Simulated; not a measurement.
**NaYbS2: single-point calculation (part 1 of 3)**

The run: single-point calculation of NaYbS2 (16 atoms in the cell). Method and program: DFT PBE+U, scalar-relativistic, plane waves, PAW, Ueff = 4 eV on Yb f, spin-polarised.

The structure was built on a prototype by a generator; it need not be a known phase. It belongs to a series of runs on one base structure; here: search for the state of the open shells. Figures and captions count atoms from 1; the log counts them from 0 in places.

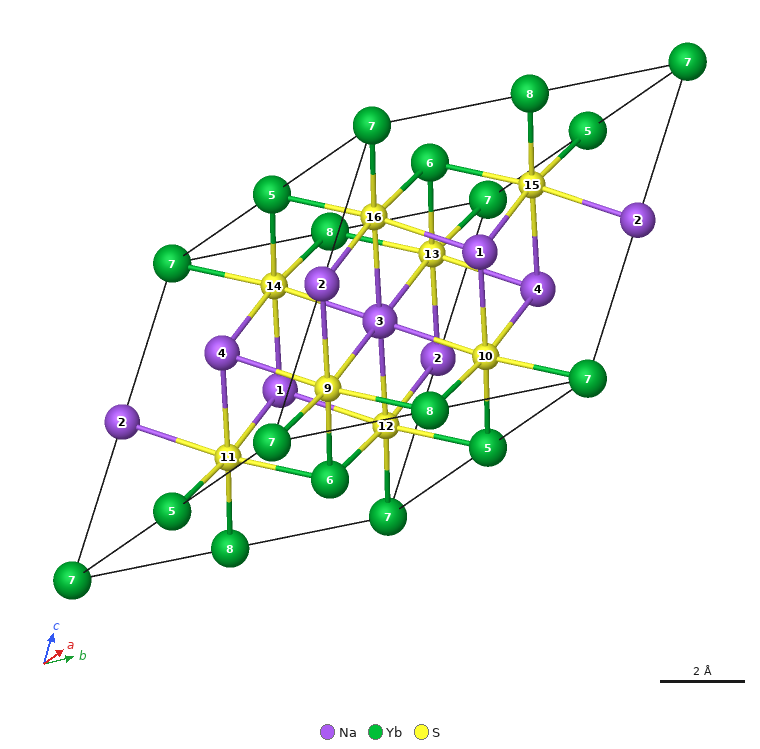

The structure as given in the input (ball-and-stick view of the cell of the calculation, seen at an oblique angle; atoms are numbered from 1 in the order of the input). An atom can appear more than once, as a periodic image. Near neighbours in the periodic cell (some may lie outside the picture): Na has 6 S at 2.93 Å; Yb has 6 S at 2.73 Å; S has 3 Na at 2.93 Å and 3 Yb at 2.73 Å.

Input file:
```yaml
crystal:
  lattice:
    - [-7.9475951002, 0.0, 0.0]
    - [-3.9737975501, 6.8828192557, -1.6e-09]
    - [-3.9737975501, 2.2942730837, -6.5972737649]
  atoms:
    - { symbol: Na, position: [0.0, 0.5, 0.5] }
    - { symbol: Na, position: [0.0, 0.0, 0.5] }
    - { symbol: Na, position: [0.5, 0.5, 0.5] }
    - { symbol: Na, position: [0.5, 0.0, 0.5] }
    - { symbol: Yb, position: [0.5, 0.0, 0.0], spin: 0.8 }
    - { symbol: Yb, position: [0.5, 0.5, 0.0], spin: 0.8 }
    - { symbol: Yb, position: [0.0, 0.0, 0.0], spin: 0.8 }
    - { symbol: Yb, position: [0.0, 0.5, 0.0], spin: 0.8 }
    - { symbol: S, position: [0.7588491762, 0.2588491762, 0.2234524714] }
    - { symbol: S, position: [0.7588491762, 0.7588491762, 0.2234524714] }
    - { symbol: S, position: [0.2588491762, 0.2588491762, 0.2234524714] }
    - { symbol: S, position: [0.2588491762, 0.7588491762, 0.2234524714] }
    - { symbol: S, position: [0.2411508238, 0.7411508238, 0.7765475286] }
    - { symbol: S, position: [0.2411508238, 0.2411508238, 0.7765475286] }
    - { symbol: S, position: [0.7411508238, 0.7411508238, 0.7765475286] }
    - { symbol: S, position: [0.7411508238, 0.2411508238, 0.7765475286] }
basis:
  ecutwfc: 420
kpoints:
  mp_grid: { grid: [1, 1, 1], shift: [0.0, 0.0, 0.0] }
hamiltonian:
  xc: pbe
  hubbard: { sites: [{ species: Yb, l: f, u_eff: 4.0 }] }
scf:
  occupations: { method: gaussian, width: 0.05 }
output:
  forces: true
  stress: true
  eigenvalues: true
  populations: true
  hubbard: { sites: [{ species: Yb, l: f }] }
magnetization:
  spin_polarized: true
```

Hardware: 8 threads of Arm Neoverse V2, 24 GiB of memory available, shared host.

Launch command:
```bash
dft run input.yaml --threads 8 --pin off --max-ram 14336MiB --backend cpu --events-out ev --progress --plain --runs-dir out
```

Log:
```
Na: projections on atomic orbitals take those of the free atom [He] 2s2 2p6 3s1, of charge +0.00 (hamiltonian.pseudopotentials.projection_atoms); the dataset's partial waves leave at most 1.8e-8 of an orbital's norm unspanned inside its sphere
Yb: projections on atomic orbitals take those of the free atom [Kr 4d10] 4f14 5s2 5p6 5d0 6s2, of charge +0.00 (hamiltonian.pseudopotentials.projection_atoms); the dataset's partial waves leave at most 1.5e-4 of an orbital's norm unspanned inside its sphere
S: projections on atomic orbitals take those of the free atom [Ne] 3s2 3p4, of charge +0.00 (hamiltonian.pseudopotentials.projection_atoms); the dataset's partial waves leave at most 1.6e-7 of an orbital's norm unspanned inside its sphere
Engine: dft, aarch64-unknown-linux-gnu
Pseudopotentials: kind: paw
Pseudopotential: Na, paw, valence charge 9, recommended cutoff 420 eV (normal), Na.paw
Pseudopotential: Yb, paw, valence charge 24, recommended cutoff 420 eV (normal), Yb.paw
Pseudopotential: S, paw, valence charge 6, recommended cutoff 420 eV (normal), S.paw
Functional definition: PBE
  parameter kappa = 0.804
  parameter beta = 0.06672455060314922
  exchange = pbe_x(kappa = kappa, mu = beta*pi^2/3)
  correlation = pbe_c(beta = beta)
Crystal: 16 atoms, lattice volume = 360.883 Å³
Basis set: ecut = 420 eV, 7037 PW (Γ), exchange–correlation on 108×108×108 points (8 copies of the dense FFT grid, shifted against one another)
Bands: 110, of which v1, the nominal top of the filled ones, is band 90 counted from 1 (89 counted from 0)
Symmetry: 48 space group operations
Space group: R-3m (ITA 166), of the structure as read, at distance tolerance 7.1e-5 Å
Magnetic group: BNS 166.97 (UNI 1327), of the structure as read, at distance tolerance 7.1e-5 Å
k-points: 1
Non-local potential: Na, projectors of the file, l = 0: 3, l = 1: 2, l = 2: 1
Non-local potential: Yb, projectors of the file, l = 0: 3, l = 1: 2, l = 2: 2, l = 3: 3
Non-local potential: S, projectors of the file, l = 0: 2, l = 1: 2, l = 2: 2
PAW form: soft (Blöchl's): semilocal exchange-correlation on the pseudo side does not see the compensation charge
PAW one-centre angular grid: Na, 110 points (default); XC on 64 Gauss nodes
PAW one-centre angular grid: Yb, 590 points (default); XC on 64 Gauss nodes
PAW one-centre angular grid: S, 110 points (default); XC on 64 Gauss nodes
Initial density: superposition of atomic densities (chi_scale 0.1, normalization cell, long waves kept (reshape's long-wave potential 0.13 eV rms))
Starting moments: Σ|m| = 3.2 μB on 4 of 16 sites
Initial wavefunctions: pseudopotential atomic-orbital guess
Functional: x = pbe(κ = 0.804, μ = 0.2195149727645171), c = pbe(β = 0.06672455060314922)
SCF iter   1: F=—  HF=-68362.497712 eV  |F-HF|=—  |Δ(HF+E_count)|=         —  Δρ=2.48e-2 (↑2.48e-2 ↓2.23e-2)  dr2=6.24e0  dr2_m=5.18e-1  M=2.000 μB ∫|m|=2.007 μB  β_m=0.30  ethr=3.10e-3  ⟨swp⟩=6.0  Hψ=702  notcnv=0
preconditioner: auto → Resta (q_TF=auto, 2.430 Å⁻¹)  ε∞=5.8  [insulator: Δε(μ)=0.242 eV  Ē_g=10.609 eV  σ=0.050 eV  W_gap=0.50  n_scr=76 (ndim 8)  ℏωp=23.1 eV  f_vac=0.000  D(μ)=23.30/eV (n_scr^D=258)  ε∞_Penn≈5.8]
spin=Collinear: Resta preconditioning applied to the charge; magnetization (m = ρ↑ − ρ↓) channel mixes plain (no charge-response kernel on spin).
SCF iter   2: F=—  HF=-68361.603226 eV  |F-HF|=—  |Δ(HF+E_count)|=   8.94e-1  Δρ=2.30e-2 (↑1.57e-2 ↓2.30e-2)  dr2=3.02e0  dr2_m=5.81e-1  M=2.000 μB ∫|m|=2.019 μB  β_m=0.30  ethr=3.10e-3  ⟨swp⟩=2.0  Hψ=262  notcnv=0  defer=16
SCF iter   3: F=—  HF=-68361.653825 eV  |F-HF|=—  |Δ(HF+E_count)|=   5.06e-2  Δρ=3.49e-2 (↑1.27e-2 ↓3.49e-2)  dr2=8.57e0  dr2_m=6.01e-1  M=3.608 μB ∫|m|=3.617 μB  β_m=1.00  ethr=1.68e-3  ⟨swp⟩=2.5  Hψ=371  notcnv=0  defer=23
SCF iter   4: F=—  HF=-68360.876900 eV  |F-HF|=—  |Δ(HF+E_count)|=   7.77e-1  Δρ=2.50e-2 (↑1.75e-2 ↓2.50e-2)  dr2=4.64e-1  dr2_m=1.42e0  M=2.000 μB ∫|m|=2.157 μB  β_m=0.30  ethr=1.68e-3  ⟨swp⟩=2.5  Hψ=433  notcnv=0  defer=28
SCF iter   5: F=—  HF=-68360.960481 eV  |F-HF|=—  |Δ(HF+E_count)|=   8.36e-2  Δρ=1.62e-2 (↑1.27e-2 ↓1.62e-2)  dr2=7.51e-2  dr2_m=6.89e-1  M=2.000 μB ∫|m|=2.141 μB  β_m=0.30  ethr=2.58e-4  ⟨swp⟩=2.0  Hψ=446  notcnv=0  defer=28
SCF iter   6: F=—  HF=-68361.018892 eV  |F-HF|=—  |Δ(HF+E_count)|=   5.84e-2  Δρ=1.07e-2 (↑9.64e-3 ↓1.07e-2)  dr2=1.57e-2  dr2_m=3.42e-1  M=2.000 μB ∫|m|=2.132 μB  β_m=0.30  ethr=4.17e-5  ⟨swp⟩=2.0  Hψ=384  notcnv=0  defer=28
SCF iter   7: F=—  HF=-68361.054796 eV  |F-HF|=—  |Δ(HF+E_count)|=   3.59e-2  Δρ=7.89e-3 (↑7.89e-3 ↓5.39e-3)  dr2=2.77e-2  dr2_m=1.45e-1  M=2.000 μB ∫|m|=2.126 μB  β_m=0.30  ethr=8.71e-6  ⟨swp⟩=2.0  Hψ=384  notcnv=0  defer=28
SCF iter   8: F=—  HF=-68361.066691 eV  |F-HF|=—  |Δ(HF+E_count)|=   1.19e-2  Δρ=5.54e-3 (↑5.54e-3 ↓5.25e-3)  dr2=7.44e-4  dr2_m=9.61e-2  M=2.000 μB ∫|m|=2.120 μB  β_m=0.30  ethr=8.71e-6  ⟨swp⟩=2.0  Hψ=368  notcnv=0  defer=28
SCF iter   9: F=—  HF=-68361.075224 eV  |F-HF|=—  |Δ(HF+E_count)|=   8.53e-3  Δρ=4.55e-3 (↑3.94e-3 ↓4.55e-3)  dr2=1.67e-3  dr2_m=5.96e-2  M=2.000 μB ∫|m|=2.116 μB  β_m=0.30  ethr=4.13e-7  ⟨swp⟩=2.5  Hψ=377  notcnv=0  defer=28
Mixer restart at iter 9: flushing history
spin-set hold released at iteration 9 (site moments contracting): the magnetisation degrees of freedom join the quasi-Newton model from the next iteration; the mixer history was flushed
SCF iter  10: F=—  HF=-68361.080157 eV  |F-HF|=—  |Δ(HF+E_count)|=   4.93e-3  Δρ=3.21e-3 (↑3.21e-3 ↓2.72e-3)  dr2=7.97e-4  dr2_m=2.91e-2  M=2.000 μB ∫|m|=2.114 μB  β_m=0.60  ethr=4.13e-7  ⟨swp⟩=2.5  Hψ=377  notcnv=0  defer=28
SCF iter  11: F=—  HF=-68361.134273 eV  |F-HF|=—  |Δ(HF+E_count)|=   5.41e-2  Δρ=8.00e-3 (↑1.79e-3 ↓8.00e-3)  dr2=3.49e-1  dr2_m=3.22e-2  M=2.000 μB ∫|m|=2.105 μB  β_m=0.22  ethr=4.13e-7  ⟨swp⟩=4.0  Hψ=564  notcnv=0  defer=28  recentre
SCF iter  12: F=—  HF=-68361.085238 eV  |F-HF|=—  |Δ(HF+E_count)|=   4.90e-2  Δρ=1.23e-3 (↑1.23e-3 ↓1.16e-3)  dr2=2.63e-5  dr2_m=4.71e-3  M=2.000 μB ∫|m|=2.111 μB  β_m=0.61  ethr=4.13e-7  ⟨swp⟩=4.0  Hψ=600  notcnv=0  defer=28
SCF iter  13: F=—  HF=-68361.086291 eV  |F-HF|=—  |Δ(HF+E_count)|=   1.05e-3  Δρ=1.72e-4 (↑1.04e-4 ↓1.72e-4)  dr2=2.77e-4  dr2_m=1.35e-5  M=2.000 μB ∫|m|=2.109 μB  β_m=0.81  ethr=1.46e-8  ⟨swp⟩=3.0  Hψ=539  notcnv=0  defer=28
SCF iter  14: F=—  HF=-68361.086306 eV  |F-HF|=—  |Δ(HF+E_count)|=   1.55e-5  Δρ=1.01e-4 (↑4.40e-5 ↓1.01e-4)  dr2=7.21e-5  dr2_m=2.87e-6  M=2.000 μB ∫|m|=2.111 μB  β_m=0.90  ethr=1.46e-8  ⟨swp⟩=3.0  Hψ=398  notcnv=0  defer=28
SCF iter  15: F=—  HF=-68361.086303 eV  |F-HF|=—  |Δ(HF+E_count)|=   2.89e-6  Δρ=5.75e-5 (↑2.50e-5 ↓5.75e-5)  dr2=2.43e-5  dr2_m=8.97e-7  M=2.000 μB ∫|m|=2.111 μB  β_m=0.73  ethr=1.46e-8  ⟨swp⟩=1.0  Hψ=192  notcnv=0  defer=28
SCF iter  16: F=-68361.086300 eV  HF=-68361.086300 eV  |F-HF|=1.77e-8  |Δ(HF+E_count)|=   3.51e-6  Δρ=3.27e-6 (↑1.53e-6 ↓3.27e-6)  dr2=7.72e-8  dr2_m=5.54e-9  M=2.000 μB ∫|m|=2.111 μB  ethr=5.56e-11  ⟨swp⟩=15.0  Hψ=1431  notcnv=0
SCF 1 converged in 16 iterations: F = -68361.086300 eV  dr2 = 7.72e-8
  greatest PAW one-centre occupation: 0.999 electrons in one spin orbital (limit 2), on the Na atom at site 3 (counted from 0), in its partial waves of l = 0
Symmetry: 16 space group operations
Initial density: read from a saved state, or passed on in memory by an earlier SCF of this step, an earlier step, the calling program or the single point that the run made first
Starting moments: Σ|m| = 3.2 μB on 4 of 16 sites; this step starts from the density that it was given
SCF iter   1: F=—  HF=-68364.498426 eV  |F-HF|=—  |Δ(HF+E_count)|=         —  Δρ=7.48e-2 (↑8.67e-3 ↓7.48e-2)  dr2=1.77e1  dr2_m=5.47e0  M=4.000 μB ∫|m|=4.127 μB  ethr=5.56e-7  ⟨swp⟩=2.0  Hψ=1790  notcnv=0
preconditioner: auto → Resta (q_TF=auto, 2.430 Å⁻¹)  ε∞=4.5  [insulator: Δε(μ)=2.673 eV  Ē_g=13.362 eV  σ=0.050 eV  W_gap=1.00  n_scr=76 (ndim 8)  ℏωp=25.0 eV  f_vac=0.058  D(μ)=0.00/eV (n_scr^D=0)  ε∞_Penn≈4.5]
spin=Collinear: Resta preconditioning applied to the charge; magnetization (m = ρ↑ − ρ↓) channel mixes plain (no charge-response kernel on spin).
SCF iter   2: F=—  HF=-68361.475437 eV  |F-HF|=—  |Δ(HF+E_count)|=         —  Δρ=3.44e-2 (↑8.58e-3 ↓3.44e-2)  dr2=5.35e0  dr2_m=8.81e-1  M=2.000 μB ∫|m|=2.200 μB  ethr=5.56e-7  ⟨swp⟩=2.0  Hψ=1367  notcnv=0
SCF iter   3: F=—  HF=-68361.006416 eV  |F-HF|=—  |Δ(HF+E_count)|=   4.69e-1  Δρ=2.08e-2 (↑4.04e-3 ↓2.08e-2)  dr2=1.55e0  dr2_m=4.19e-1  M=2.669 μB ∫|m|=2.867 μB  ethr=5.56e-7  ⟨swp⟩=2.0  Hψ=955  notcnv=0
SCF iter   4: F=—  HF=-68360.963795 eV  |F-HF|=—  |Δ(HF+E_count)|=   4.26e-2  Δρ=1.07e-3 (↑2.24e-4 ↓1.07e-3)  dr2=3.61e-3  dr2_m=1.16e-3  M=3.919 μB ∫|m|=4.067 μB  ethr=5.56e-7  ⟨swp⟩=2.0  Hψ=817  notcnv=0
SCF iter   5: F=—  HF=-68361.044310 eV  |F-HF|=—  |Δ(HF+E_count)|=   8.05e-2  Δρ=2.54e-3 (↑4.45e-4 ↓2.54e-3)  dr2=3.68e-2  dr2_m=3.89e-3  M=4.000 μB ∫|m|=4.155 μB  ethr=5.56e-7  ⟨swp⟩=2.0  Hψ=924  notcnv=0
SCF iter   6: F=—  HF=-68361.043252 eV  |F-HF|=—  |Δ(HF+E_count)|=   1.06e-3  Δρ=3.97e-4 (↑1.17e-4 ↓3.97e-4)  dr2=5.50e-4  dr2_m=2.05e-4  M=4.000 μB ∫|m|=4.154 μB  ethr=5.56e-7  ⟨swp⟩=2.0  Hψ=810  notcnv=0
SCF iter   7: F=—  HF=-68361.075450 eV  |F-HF|=—  |Δ(HF+E_count)|=   3.22e-2  Δρ=1.08e-2 (↑6.09e-4 ↓1.08e-2)  dr2=5.08e-1  dr2_m=8.68e-2  M=4.000 μB ∫|m|=4.138 μB  ethr=3.06e-7  ⟨swp⟩=2.0  Hψ=975  notcnv=0
SCF iter   8: F=—  HF=-68361.059859 eV  |F-HF|=—  |Δ(HF+E_count)|=   1.56e-2  Δρ=1.07e-3 (↑1.69e-4 ↓1.07e-3)  dr2=2.96e-3  dr2_m=1.13e-3  M=4.000 μB ∫|m|=4.137 μB  ethr=3.06e-7  ⟨swp⟩=2.0  Hψ=834  notcnv=0
SCF iter   9: F=—  HF=-68361.060805 eV  |F-HF|=—  |Δ(HF+E_count)|=   9.47e-4  Δρ=3.79e-4 (↑1.40e-4 ↓3.79e-4)  dr2=5.44e-4  dr2_m=2.06e-4  M=4.000 μB ∫|m|=4.133 μB  ethr=3.06e-7  ⟨swp⟩=2.0  Hψ=820  notcnv=0
SCF iter  10: F=—  HF=-68361.061230 eV  |F-HF|=—  |Δ(HF+E_count)|=   4.25e-4  Δρ=3.63e-5 (↑3.63e-5 ↓2.49e-5)  dr2=8.04e-6  dr2_m=1.73e-6  M=4.000 μB ∫|m|=4.130 μB  ethr=3.02e-7  ⟨swp⟩=2.0  Hψ=633  notcnv=0
SCF iter  11: F=—  HF=-68361.061434 eV  |F-HF|=—  |Δ(HF+E_count)|=   2.04e-4  Δρ=1.96e-5 (↑1.55e-5 ↓1.96e-5)  dr2=3.38e-6  dr2_m=3.48e-7  M=4.000 μB ∫|m|=4.130 μB  ethr=4.47e-9  ⟨swp⟩=2.0  Hψ=880  notcnv=0
SCF iter  12: F=—  HF=-68361.061444 eV  |F-HF|=—  |Δ(HF+E_count)|=   1.06e-5  Δρ=3.80e-6 (↑3.62e-6 ↓3.80e-6)  dr2=9.65e-8  dr2_m=1.22e-8  M=4.000 μB ∫|m|=4.131 μB  ethr=5.56e-11  ⟨swp⟩=3.0  Hψ=966  notcnv=0
SCF iter  13: F=-68361.061444 eV  HF=-68361.061445 eV  |F-HF|=2.94e-8  |Δ(HF+E_count)|=   1.64e-7  Δρ=1.55e-6 (↑1.55e-6 ↓1.23e-6)  dr2=3.20e-8  dr2_m=2.46e-10  M=4.000 μB ∫|m|=4.131 μB  ethr=5.36e-11  ⟨swp⟩=2.0  Hψ=794  notcnv=0
SCF iter  14: F=-68361.061444 eV  HF=-68361.061445 eV  |F-HF|=2.91e-8  |Δ(HF+E_count)|=    0.00e0  Δρ=1.55e-6 (↑1.55e-6 ↓1.22e-6)  dr2=3.17e-8  dr2_m=2.44e-10  M=4.000 μB ∫|m|=4.131 μB  ethr=1.78e-11  ⟨swp⟩=2.0  Hψ=870  notcnv=0
SCF 2 converged in 14 iterations: F = -68361.061444 eV  dr2 = 3.17e-8
SCF iter   1: F=—  HF=-68364.681987 eV  |F-HF|=—  |Δ(HF+E_count)|=         —  Δρ=7.19e-2 (↑8.67e-3 ↓7.19e-2)  dr2=1.73e1  dr2_m=5.12e0  M=4.000 μB ∫|m|=4.157 μB  ethr=5.56e-7  ⟨swp⟩=2.0  Hψ=1796  notcnv=0
preconditioner: auto → Resta (q_TF=auto, 2.430 Å⁻¹)  ε∞=4.5  [insulator: Δε(μ)=2.674 eV  Ē_g=13.367 eV  σ=0.050 eV  W_gap=1.00  n_scr=76 (ndim 8)  ℏωp=25.0 eV  f_vac=0.058  D(μ)=0.00/eV (n_scr^D=0)  ε∞_Penn≈4.5]
spin=Collinear: Resta preconditioning applied to the charge; magnetization (m = ρ↑ − ρ↓) channel mixes plain (no charge-response kernel on spin).
SCF iter   2: F=—  HF=-68362.145554 eV  |F-HF|=—  |Δ(HF+E_count)|=         —  Δρ=4.30e-2 (↑9.00e-3 ↓4.30e-2)  dr2=8.89e0  dr2_m=1.17e0  M=2.000 μB ∫|m|=2.168 μB  ethr=5.56e-7  ⟨swp⟩=2.0  Hψ=1413  notcnv=0
SCF iter   3: F=—  HF=-68361.065652 eV  |F-HF|=—  |Δ(HF+E_count)|=    1.08e0  Δρ=8.07e-3 (↑1.08e-3 ↓8.07e-3)  dr2=3.15e-1  dr2_m=4.83e-2  M=4.000 μB ∫|m|=4.127 μB  ethr=5.56e-7  ⟨swp⟩=2.0  Hψ=930  notcnv=0
SCF iter   4: F=—  HF=-68361.061357 eV  |F-HF|=—  |Δ(HF+E_count)|=   4.30e-3  Δρ=4.72e-4 (↑9.16e-5 ↓4.72e-4)  dr2=7.74e-4  dr2_m=2.04e-4  M=4.000 μB ∫|m|=4.132 μB  ethr=5.56e-7  ⟨swp⟩=2.0  Hψ=694  notcnv=0
SCF iter   5: F=—  HF=-68361.061442 eV  |F-HF|=—  |Δ(HF+E_count)|=   8.51e-5  Δρ=5.61e-5 (↑1.72e-5 ↓5.61e-5)  dr2=1.79e-5  dr2_m=1.61e-6  M=4.000 μB ∫|m|=4.131 μB  ethr=4.30e-7  ⟨swp⟩=1.5  Hψ=451  notcnv=0
SCF iter   6: F=—  HF=-68361.061444 eV  |F-HF|=—  |Δ(HF+E_count)|=   2.27e-6  Δρ=6.10e-6 (↑6.10e-6 ↓3.92e-6)  dr2=5.74e-7  dr2_m=7.17e-9  M=4.000 μB ∫|m|=4.131 μB  ethr=9.92e-9  ⟨swp⟩=1.5  Hψ=539  notcnv=0
SCF iter   7: F=—  HF=-68361.061444 eV  |F-HF|=—  |Δ(HF+E_count)|=   5.06e-7  Δρ=1.94e-6 (↑1.94e-6 ↓1.36e-6)  dr2=2.41e-8  dr2_m=2.37e-9  M=4.000 μB ∫|m|=4.131 μB  ethr=5.56e-11  ⟨swp⟩=3.0  Hψ=802  notcnv=0
SCF iter   8: F=-68361.061445 eV  HF=-68361.061445 eV  |F-HF|=7.76e-9  |Δ(HF+E_count)|=   7.53e-8  Δρ=8.96e-7 (↑7.66e-7 ↓8.96e-7)  dr2=1.24e-8  dr2_m=1.56e-9  M=4.000 μB ∫|m|=4.131 μB  ethr=1.34e-11  ⟨swp⟩=2.0  Hψ=847  notcnv=0
SCF iter   9: F=-68361.061445 eV  HF=-68361.061445 eV  |F-HF|=7.76e-9  |Δ(HF+E_count)|=  1.46e-11  Δρ=8.96e-7 (↑7.66e-7 ↓8.96e-7)  dr2=1.24e-8  dr2_m=1.56e-9  M=4.000 μB ∫|m|=4.131 μB  ethr=6.88e-12  ⟨swp⟩=2.0  Hψ=858  notcnv=0
SCF 3 converged in 9 iterations: F = -68361.061445 eV  dr2 = 1.24e-8
```

Cost: the PBE+U single point behind this (16 atoms in its input) needed 65 s (wall time) on 8 threads of Arm Neoverse V2. The machine was shared with other jobs. The program was a development build.
